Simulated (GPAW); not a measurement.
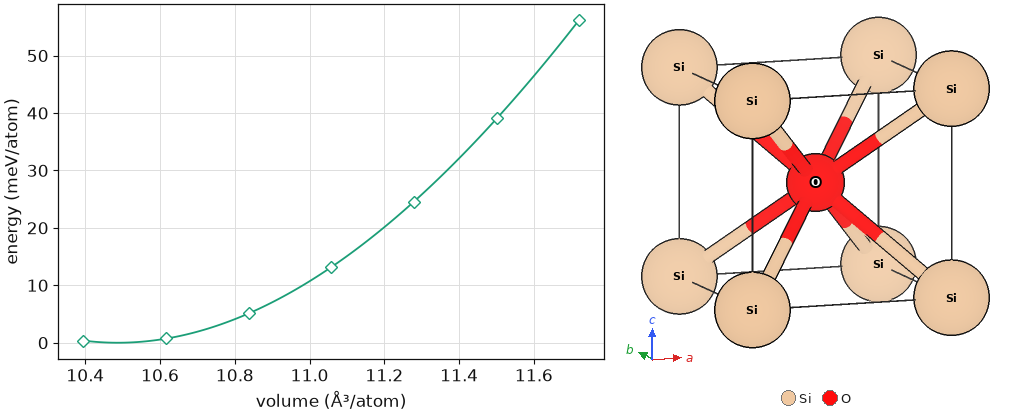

The figure shows the energy against volume for SiO, space group Pm-3m (No. 221) (cell built by us, not taken from a database). The conventional cell is drawn beside the plot.

Cell as given: a = 2.807 Å, b = 2.807 Å, c = 2.807 Å, α = 90.00°, β = 90.00°, γ = 90.00°; 2 atoms.

How it was computed, with GPAW 26.7.0: PAW DFT in plane waves, on a grid or in atomic orbitals, no spin polarisation; energies at scaled volumes of the given cell, shape and fractions fixed, counted from the fit's minimum, third-order Birch-Murnaghan fit. Level: LDA.

k mesh 9×9×9; occupations Fermi–Dirac; smearing width 0.05 eV; potentials GPAW PAW data sets (gpaw data 1.2.1); wave cutoff 800 eV; program settings basis pw.

Give the fitted equation-of-state parameters.

Answer. A third-order Birch–Murnaghan fit gives V0 = 10.49 Å³/atom, B0 = 147 GPa and B′ = 3.6.

Run time: the LDA equation of state behind this (2 atoms in its input) took 54 s (wall time) on one thread of Arm Neoverse V1. The host was shared with other jobs.
